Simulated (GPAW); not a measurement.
# A Sn chain with one Li atom in line: relaxation, then transmission at several levels, part 2 of 3

How well does a Sn chain with one Li atom in line conduct once its atoms have relaxed, and how much do cheaper levels lose?

GPAW 26.7.0; GPAW LCAO, PAW setups; relaxation of the junction within the symmetry of its start, lead ends held (the session's first sound run).

So far, transmission at the Fermi level (one spin): step 3 (double-zeta polarised basis) 0.136.

### 4. Single-zeta polarised basis

Level of this step: GPAW LCAO, PAW setups; Landauer transmission from Green's functions with principal layers (ASE), zero bias (GPAW).

The second zeta is dropped, the polarisation orbitals stay.

Input file run.py:

```python
import json
import numpy as np
from ase import Atoms
from ase.transport.calculators import TransportCalculator
from gpaw import GPAW, FermiDirac
from gpaw.lcao.tools import get_lcao_hamiltonian
from scipy.linalg import eigh

# The junction with lead layers at both ends, along the third cell vector
device = Atoms(
    ['Sn', 'Sn', 'Sn', 'Sn', 'Sn', 'Sn', 'Li', 'Sn', 'Sn', 'Sn', 'Sn', 'Sn', 'Sn'],
    positions=[
        [4.50000, 4.50000, 1.37500],
        [4.50000, 4.50000, 4.12500],
        [4.50000, 4.50000, 6.87500],
        [4.50000, 4.50000, 9.62500],
        [4.50000, 4.50000, 12.37500],
        [4.50000, 4.50000, 15.01723],
        [4.50000, 4.50000, 17.88680],
        [4.50000, 4.50000, 20.75637],
        [4.50000, 4.50000, 23.39860],
        [4.50000, 4.50000, 26.14860],
        [4.50000, 4.50000, 28.89860],
        [4.50000, 4.50000, 31.64860],
        [4.50000, 4.50000, 34.39860]],
    cell=[[9.0, 0.0, 0.0], [0.0, 9.0, 0.0], [0.0, 0.0, 35.7736]],
    pbc=True)

# One principal layer of the lead: the first 3 atoms of the device
lead = Atoms(
    ['Sn', 'Sn', 'Sn'],
    positions=[
        [4.50000, 4.50000, 1.37500],
        [4.50000, 4.50000, 4.12500],
        [4.50000, 4.50000, 6.87500]],
    cell=[[9.0, 0.0, 0.0], [0.0, 9.0, 0.0], [0.0, 0.0, 8.25]],
    pbc=True)

settings = dict(mode='lcao', basis='szp(dzp)', xc='PBE', h=0.2,
                occupations=FermiDirac(0.1), maxiter=250,
                mixer=dict(beta=0.1, nmaxold=8, weight=100.0),
                convergence=dict(density=0.0001))
energies = np.arange(-2, 2 + 1e-9, 0.025)
eta = 0.0001
n1, n2 = 1, 1
# k and -k transmit alike, so half of the mesh across the current serves
mesh = [(i, j) for i in range(n1) for j in range(n2) if (i, j) <= (-i % n1, -j % n2)]
weights = np.array([1 if (i, j) == (-i % n1, -j % n2) else 2 for i, j in mesh]) / (n1 * n2)


def ground_state(atoms, size, txt):
    atoms.calc = GPAW(kpts={'size': size, 'gamma': True}, symmetry={'tolerance': 1e-3}, txt=txt, **settings)
    atoms.get_potential_energy()
    return atoms.calc.get_fermi_level()


def blocks(atoms, fermi, points, nz, cells):
    """H - E_F S and S between cell 0 and the cells above it, at each point across the current."""
    kz = np.arange(nz) / nz
    calc = atoms.calc.fixed_density(kpts=[(*k, z) for k in points for z in kz], symmetry='off', txt=None)
    H, S = get_lcao_hamiltonian(calc)
    H = (H - fermi * S).reshape(len(H), len(points), nz, *S.shape[1:])
    S = S.reshape(H.shape[1:])
    phases = [np.exp(-2j * np.pi * kz * R) / nz for R in cells]
    return [(np.einsum('skzij,z->ksij', H, p), np.einsum('kzij,z->kij', S, p)) for p in phases]


def pair(a, b):
    return np.block([[a, b], [b.T.conj(), a]])


def count_channels(h, s, cells, nk=240):
    """Half the number of times that the lead's bands cross each energy, unfolded to its shortest repeat."""
    b = len(h) // cells
    bands = []
    for k in (np.arange(nk + 1) + 0.5) / nk:
        hk, sk = h[:b, :b].copy(), s[:b, :b].copy()
        for R in range(1, cells):
            phase, block = np.exp(2j * np.pi * k * R), slice(R * b, (R + 1) * b)
            hk += h[:b, block] * phase + (h[:b, block] * phase).T.conj()
            sk += s[:b, block] * phase + (s[:b, block] * phase).T.conj()
        w, u = eigh(sk)
        x = u[:, w > 1e-5] / w[w > 1e-5]**0.5  # drop near-dependent combinations
        bands.append(np.r_[eigh(x.T.conj() @ hk @ x, eigvals_only=True), [1e9] * (w <= 1e-5).sum()])
    below = np.array(bands)[:, :, None] < energies
    return (below[1:] != below[:-1]).sum((0, 1)) / 2


fermi_lead = ground_state(lead, (1, 1, 14), 'lead.txt')
fermi_device = ground_state(device, (1, 1, 2), 'device.txt')
T, channels, eigen, tail, misfit, shifts = [], [], [], 0.0, 0.0, []
for first in range(0, len(mesh), 657):
    points = [(i / n1, j / n2) for i, j in mesh[first:first + 657]]
    (H0k, S0k), (H1k, S1k), (H2k, _) = blocks(lead, fermi_lead, points, 5, range(3))
    [(Hk, Sk)] = blocks(device, fermi_device, points, 2, [0])
    tail = max(tail, abs(H2k).max())
    for H0, S0, H1, S1, H, S in zip(H0k, S0k, H1k, S1k, Hk, Sk):
        n = len(S0)
        # Shift the lead onto the potential of the device's first layer
        shift = ((H[:, 0, 0] - H0[:, 0, 0]) / S0[0, 0]).real.mean()
        shifts.append(shift)
        misfit = max(misfit, abs(H[:, :n, :n] - H0 - shift * S0).max())
        Tk, Ck, Ek = [], [], []
        for s in range(len(H)):
            t = s % len(H0)  # a lead without moments serves both spins
            h1, s1 = pair(H0[t] + shift * S0, H1[t] + shift * S1), pair(S0, S1)
            leads = dict(h1=h1, s1=s1, energies=energies, eta=eta, eta1=eta, eta2=eta)
            calc = TransportCalculator(h=H[s], s=S, eigenchannels=3, **leads)
            Tk.append(calc.get_transmission())
            Ek.append(np.sort(calc.eigenchannels_ne, axis=0)[::-1])
            Ck.append(count_channels(h1, s1, 6))
        T.append(Tk)
        channels.append(Ck)
        eigen.append(Ek)
T, channels = np.array(T), np.array(channels)
mean, open_channels = np.einsum('kse,k->se', T, weights), np.einsum('kse,k->se', channels, weights)

print(f'basis functions: device {len(S)}, principal layer {n}')
print(f'Fermi level: lead {fermi_lead:.4f} eV, device {fermi_device:.4f} eV; lead shifted by {np.mean(shifts):.4f} eV')
print(f'largest coupling past the next layer {tail:.2e} eV, largest misfit of the first layer {misfit:.3f} eV')
print('  E-E_F (eV)   ' + 'T (one spin)  channels')
for e, t, c in zip(energies, mean.T, open_channels.T):
    print(f'{e:10.3f}  ', *[f'{x:11.4e}' for x in t], *[f'{x:9.4f}' for x in c])

kT = 8.617333e-5 * 300
fine = np.linspace(energies[0], energies[-1], 4001)
both = np.exp(np.interp(fine, energies, np.log(np.maximum(mean.sum(0) * 2 / len(mean), 1e-30))))
fermi = lambda mu: 1 / (1 + np.exp(np.clip((fine - mu) / kT, -200, 200)))
slope = fermi(0) * (1 - fermi(0)) / kT
G = np.trapezoid(both * slope, fine) / 2
seebeck = -np.trapezoid(both * slope * fine, fine) / (2 * G * 300) * 1e6
print(f'conductance at 300 K: {G:.5g} G0 a cell; thermopower {seebeck:.4g} uV/K')
bias = [0.1, 0.2, 0.5, 1.0, 1.5, 2.0]
current = [38.74 * np.trapezoid(both * (fermi(V / 2) - fermi(-V / 2)), fine) for V in bias]
for V, I in zip(bias, current):
    print(f'current from the zero-bias T(E) at {V} V: {I:.5g} uA')
zero = abs(energies).argmin()
json.dump(dict(energies=energies.tolist(), T=mean.tolist(), channels=open_channels.tolist(), G=G, seebeck=seebeck,
               bias=bias, current=current, tail=tail, misfit=misfit, shift=np.mean(shifts), n_device=len(S), n_lead=n,
               fermi=[fermi_lead, fermi_device], energy=device.get_potential_energy(),
               moments=device.get_magnetic_moments().tolist(), mesh=mesh, weights=weights.tolist(),
               T_k=T[:, :, zero].tolist(), eigen=np.array(eigen[0]).tolist()), open('result.json', 'w'))
```

Command:

```
$ OMP_NUM_THREADS=1 OPENBLAS_NUM_THREADS=1 python run.py
```

The log of the run:

```text
basis functions: device 172, principal layer 42
Fermi level: lead -3.2113 eV, device -3.1037 eV; lead shifted by -0.0129 eV
largest coupling past the next layer 3.63e-07 eV, largest misfit of the first layer 0.058 eV
  E-E_F (eV)   T (one spin)  [channel counts left out]
    -2.000    1.2297e-02
    -1.975    1.2465e-02
    -1.950    1.2640e-02
    -1.925    1.2821e-02
    -1.900    1.3008e-02
    -1.875    1.3202e-02
    -1.850    1.3402e-02
    -1.825    1.3609e-02
    -1.800    1.3822e-02
    -1.775    1.4043e-02
    -1.750    1.4271e-02
    -1.725    1.4506e-02
    -1.700    1.4748e-02
    -1.675    1.4997e-02
    -1.650    1.5254e-02
    -1.625    1.5518e-02
[...]
1.825    4.0175e-01
     1.850    4.1156e-01
     1.875    4.2156e-01
     1.900    4.3175e-01
     1.925    4.4214e-01
     1.950    4.5272e-01
     1.975    4.6349e-01
     2.000    4.7444e-01
conductance at 300 K: 0.12179 G0 a cell; thermopower -2.6 uV/K
current from the zero-bias T(E) at 0.1 V: 0.94194 uA
current from the zero-bias T(E) at 0.2 V: 1.8741 uA
current from the zero-bias T(E) at 0.5 V: 4.5432 uA
current from the zero-bias T(E) at 1.0 V: 8.5298 uA
current from the zero-bias T(E) at 1.5 V: 12.227 uA
current from the zero-bias T(E) at 2.0 V: 15.917 uA
```

Elapsed: 41 s, on 1 thread of Arm Neoverse V1, shared host; peak memory 1.1 GiB.

This step gave:

| Item | Value |
| --- | --- |
| conductance | 0.1218 G₀ |
| thermopower | -2.600 μV/K |
| largest coupling past the next principal layer | 3.63e-7 eV |
| largest misfit of the first principal layer | 0.05825 eV |
| shift that aligns the lead | -0.01290 eV |
| basis functions of the junction | 172 |
| basis functions of a principal layer | 42 |
| transmission at the Fermi level (one spin) | 0.1224 |

One spin. The transmission, zone mean by energy, zero at the Fermi level:

```csv
energy (eV),"transmission, zone mean"
-2.000,0.0123
-1.800,0.0138
-1.600,0.0158
-1.400,0.0183
-1.200,0.0213
-1.000,0.0249
-0.800,0.0293
-0.600,0.0600
-0.400,0.0804
-0.200,0.104
0.000,0.122
0.200,0.123
0.400,0.122
0.600,0.131
0.800,0.150
1.000,0.179
1.200,0.217
1.400,0.272
1.600,0.322
1.800,0.392
2.000,0.474
```

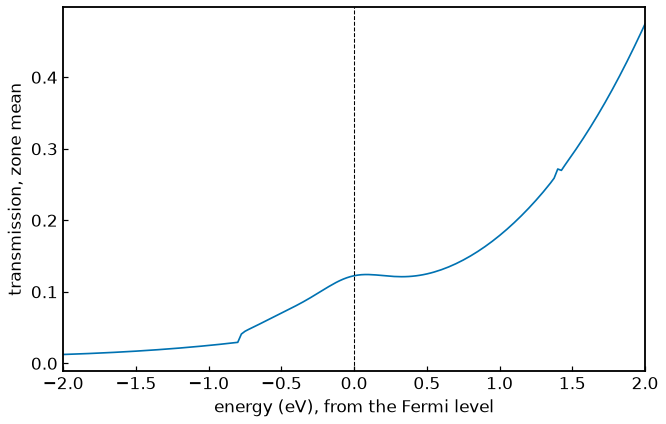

Transmission, zone mean, plotted against energy.

Not self-consistent under bias; the bias window is split evenly. Table of current through one cell, from the zero-bias transmission by bias:

```csv
bias (V),"current through one cell, from the zero-bias transmission (μA)"
0.100,0.942
0.200,1.87
0.500,4.54
1.000,8.53
1.500,12.2
2.000,15.9
```

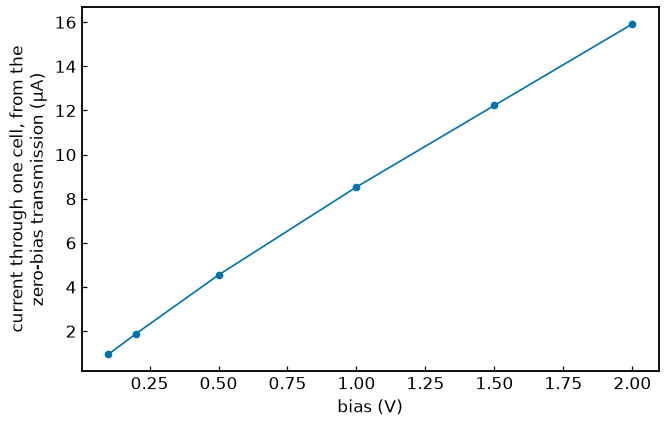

Current through one cell, from the zero-bias transmission against bias.

Table of transmission of the three most open eigenchannels by energy, zero at the Fermi level:

```csv
energy (eV),channel 1,channel 2 = channel 3
-2.0000,0.0123,0
-1.7500,0.0143,0
-1.5000,0.0170,0
-1.2500,0.0205,0
-1.0000,0.0249,0
-0.7500,0.0305,0.00714
-0.5000,0.0373,0.0164
-0.2500,0.0459,0.0260
0.0000,0.0565,0.0330
0.2500,0.0700,0.0259
0.5000,0.0872,0.0188
0.7500,0.110,0.0173
1.0000,0.139,0.0197
1.2500,0.178,0.0248
1.5000,0.229,0.0313
1.7500,0.296,0.0386
2.0000,0.381,0.0469
```

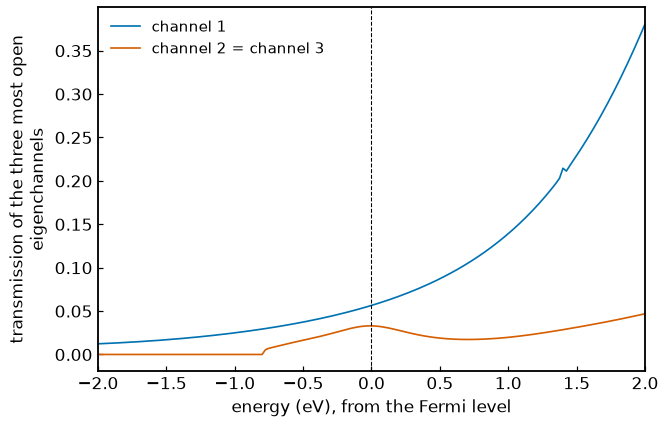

Transmission of the three most open eigenchannels against energy.

The conductance, 0.122 G₀, lies 10 % below that of the dzp run.

### 5. GPAW, sz: basis = "sz(dzp)"

The minimal basis is the cheapest rung: no second zeta and no polarisation.

Edit run.py of step 4 so:

```diff
@@ -38,3 +38,3 @@
 
-settings = dict(mode='lcao', basis='szp(dzp)', xc='PBE', h=0.2,
+settings = dict(mode='lcao', basis='sz(dzp)', xc='PBE', h=0.2,
                 occupations=FermiDirac(0.1), maxiter=250,
```

The log of the run:

```text
basis functions: device 109, principal layer 27
Fermi level: lead -3.0929 eV, device -2.9670 eV; lead shifted by -0.0012 eV
largest coupling past the next layer 4.07e-07 eV, largest misfit of the first layer 0.088 eV
  E-E_F (eV)   T (one spin)  [channel counts left out]
    -2.000    6.2298e-02
    -1.975    6.2770e-02
    -1.950    6.3261e-02
[...]
1.975    7.2361e-01
     2.000    7.3482e-01
conductance at 300 K: 0.19279 G0 a cell; thermopower -4.094 uV/K
current from the zero-bias T(E) at 0.1 V: 1.4936 uA
current from the zero-bias T(E) at 0.2 V: 2.9867 uA
current from the zero-bias T(E) at 0.5 V: 7.4621 uA
current from the zero-bias T(E) at 1.0 V: 14.995 uA
current from the zero-bias T(E) at 1.5 V: 22.867 uA
current from the zero-bias T(E) at 2.0 V: 31.326 uA
```

Run time: 33 s. Hardware: 1 thread; peak memory 1.1 GiB.

Numbers from this step:

```yaml
conductance: 0.1928 G₀
thermopower: -4.094 μV/K
largest_coupling_past_the_next_principal_layer: 4.07e-7 eV
largest_misfit_of_the_first_principal_layer: 0.08805 eV
shift_that_aligns_the_lead: -0.001152 eV
basis_functions_of_the_junction: 109
basis_functions_of_a_principal_layer: 27
transmission_at_the_fermi_level_one_spin: 0.1928
```

One spin. The transmission, zone mean by energy, zero at the Fermi level:

| energy (eV) | transmission, zone mean |
| --- | --- |
| -2.0000 | 0.0623 |
| -1.7500 | 0.0679 |
| -1.5000 | 0.0755 |
| -1.2500 | 0.0853 |
| -1.0000 | 0.0975 |
| -0.7500 | 0.118 |
| -0.5000 | 0.140 |
| -0.2500 | 0.165 |
| 0.0000 | 0.193 |
| 0.2500 | 0.220 |
| 0.5000 | 0.255 |
| 0.7500 | 0.301 |
| 1.0000 | 0.360 |
| 1.2500 | 0.433 |
| 1.5000 | 0.522 |
| 1.7500 | 0.624 |
| 2.0000 | 0.735 |

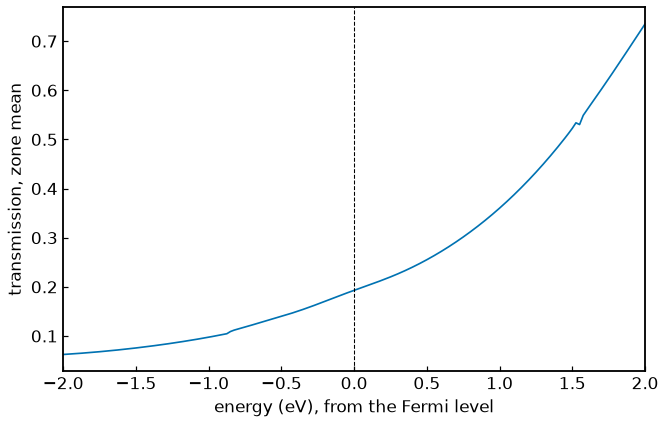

Transmission, zone mean, plotted against energy.

The conductance, 0.193 G₀, lies 42 % above that of the dzp run.

### 6. revPBE in the dzp basis: xc = "revPBE"

Back in the dzp basis, the functional changes from PBE to revPBE, to set the spread between functionals beside that between bases.

Edit run.py of step 5 so:

```diff
@@ -38,3 +38,3 @@
 
-settings = dict(mode='lcao', basis='sz(dzp)', xc='PBE', h=0.2,
+settings = dict(mode='lcao', basis='dzp', xc='revPBE', h=0.2,
                 occupations=FermiDirac(0.1), maxiter=250,
```

The log of the run:

```text
basis functions: device 281, principal layer 69
Fermi level: lead -2.8676 eV, device -2.8014 eV; lead shifted by -0.0027 eV
largest coupling past the next layer 3.82e-07 eV, largest misfit of the first layer 0.059 eV
  E-E_F (eV)   T (one spin)  [channel counts left out]
    -2.000    1.5076e-02
    -1.975    1.5233e-02
    -1.950    1.5398e-02
[...]
1.975    4.6553e-01
     2.000    4.7615e-01
conductance at 300 K: 0.12519 G0 a cell; thermopower -2.483 uV/K
current from the zero-bias T(E) at 0.1 V: 0.96814 uA
current from the zero-bias T(E) at 0.2 V: 1.9255 uA
current from the zero-bias T(E) at 0.5 V: 4.6586 uA
current from the zero-bias T(E) at 1.0 V: 8.7315 uA
current from the zero-bias T(E) at 1.5 V: 12.524 uA
current from the zero-bias T(E) at 2.0 V: 16.344 uA
```

Run time: 58 s. Hardware: 1 thread; peak memory 1.2 GiB.

Numbers from this step:

```
conductance                                    : 0.1252 G₀
thermopower                                    : -2.483 μV/K
largest coupling past the next principal layer : 3.82e-7 eV
largest misfit of the first principal layer    : 0.05937 eV
shift that aligns the lead                     : -0.002655 eV
basis functions of the junction                : 281
basis functions of a principal layer           : 69
transmission at the Fermi level (one spin)     : 0.1259
```

One spin. Transmission, zone mean against energy, zero at the Fermi level:

| energy (eV) | transmission, zone mean |
| --- | --- |
| -2.000 | 0.0151 |
| -1.500 | 0.0196 |
| -1.000 | 0.0276 |
| -0.500 | 0.0721 |
| 0.000 | 0.126 |
| 0.500 | 0.128 |
| 1.000 | 0.182 |
| 1.500 | 0.298 |
| 2.000 | 0.476 |

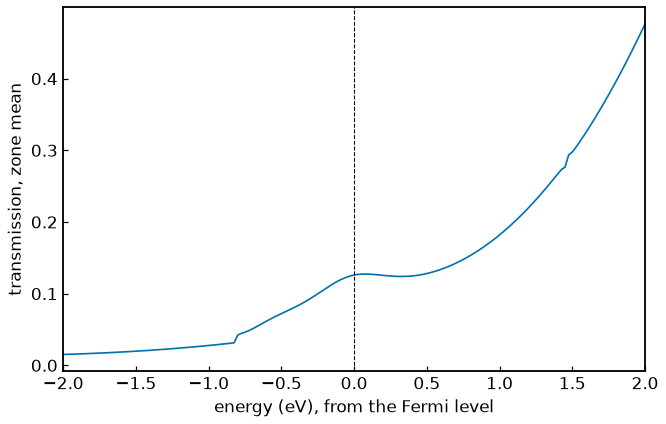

Transmission, zone mean, plotted against energy.

The conductance, 0.125 G₀, lies 7.5 % below that of the dzp run.

### 7. The structure as built: geometry = "as built"

The dzp basis with PBE on the structure as first built shows what the relaxation was worth.

Edit run.py of step 6 so:

```diff
@@ -17,5 +17,5 @@
         [4.50000, 4.50000, 12.37500],
-        [4.50000, 4.50000, 15.01723],
+        [4.50000, 4.50000, 15.12500],
         [4.50000, 4.50000, 17.88680],
-        [4.50000, 4.50000, 20.75637],
+        [4.50000, 4.50000, 20.64860],
         [4.50000, 4.50000, 23.39860],
@@ -38,3 +38,3 @@
 
-settings = dict(mode='lcao', basis='dzp', xc='revPBE', h=0.2,
+settings = dict(mode='lcao', basis='dzp', xc='PBE', h=0.2,
                 occupations=FermiDirac(0.1), maxiter=250,
```

The log of the run:

```text
basis functions: device 281, principal layer 69
Fermi level: lead -2.9469 eV, device -2.8800 eV; lead shifted by -0.0088 eV
largest coupling past the next layer 3.84e-07 eV, largest misfit of the first layer 0.046 eV
  E-E_F (eV)   T (one spin)  channels
    -2.000    1.5735e-02    1.0000
    -1.975    1.5978e-02    1.0000
    -1.950    1.6230e-02    1.0000
[...]
1.975    4.1749e-01    3.0000
     2.000    4.2300e-01    3.0000
conductance at 300 K: 0.24123 G0 a cell; thermopower -2.567 uV/K
current from the zero-bias T(E) at 0.1 V: 1.8634 uA
current from the zero-bias T(E) at 0.2 V: 3.6944 uA
current from the zero-bias T(E) at 0.5 V: 8.7603 uA
current from the zero-bias T(E) at 1.0 V: 15.552 uA
current from the zero-bias T(E) at 1.5 V: 21.033 uA
current from the zero-bias T(E) at 2.0 V: 26.191 uA
```

Elapsed: 59 s, on 1 thread; peak memory 1.2 GiB.

Numbers from this step:

```
conductance                                             : 0.2412 G₀
thermopower                                             : -2.567 μV/K
largest coupling past the next principal layer          : 3.84e-7 eV
largest misfit of the first principal layer             : 0.04550 eV
shift that aligns the lead                              : -0.008806 eV
transmission at the Fermi level (one spin)              : 0.2433
open channels of the lead at the Fermi level (one spin) : 3
```

The conductance, 0.241 G₀, lies 78 % above that of the dzp run.

### 8. The ladder

Times are for 1 thread of Arm Neoverse V1, shared host. The series side by side:

```csv
no.,run,conductance (G₀),time,memory (GiB)
1,dzp,0.1354,57 s,1.2
2,szp,0.1218,41 s,1.1
3,sz,0.1928,33 s,1.1
4,dzp revPBE,0.1252,58 s,1.2
5,asbuilt,0.2412,59 s,1.2
```

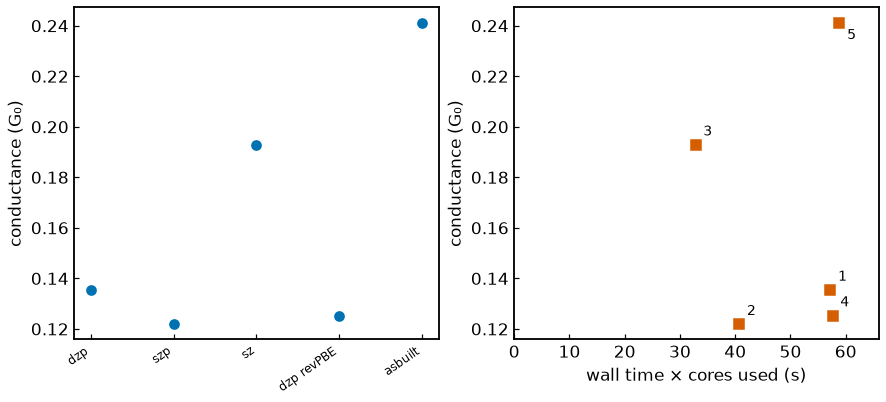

The series as plots; the last panel sets the first result against cost, with the runs numbered as in the table.

(Part 2 of 3 ends here.)

[Logs are printed without paths, hosts, clocks, repeated set-up lines and the standing remarks that a program may print on its own settings, such as how far it seeks lower states.]

[Hosts, paths, dates, database ids (printed as entryN), source tags and the programs' standing remarks are cut or masked in the printed files.]
